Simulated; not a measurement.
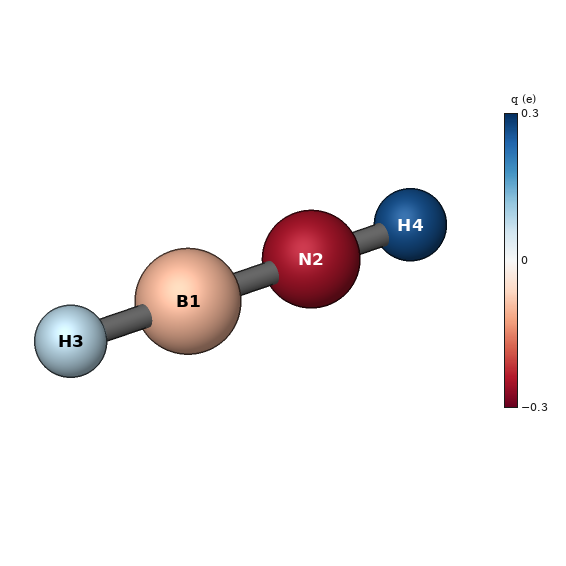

Atoms are coloured by their Mulliken charges. Computed geometry: PBE0-D4/def2-TZVP optimisation. Method: RKS PBE0-D4/def2-TZVP.

List the Mulliken charges.

| atom | value (e) |
| --- | --- |
| B1 | −0.10 |
| N2 | −0.25 |
| H3 | 0.08 |
| H4 | 0.27 |

Mulliken values depend strongly on the basis set and can even reverse the polarity of a bond.

Cost: the PBE0-D4/def2-TZVP vibrational analysis behind this (4 atoms in its input) took 9.5 s of wall time on 4 threads of Intel Xeon at 2.5 GHz. The host was shared, so the time is rough. The program was a development build.
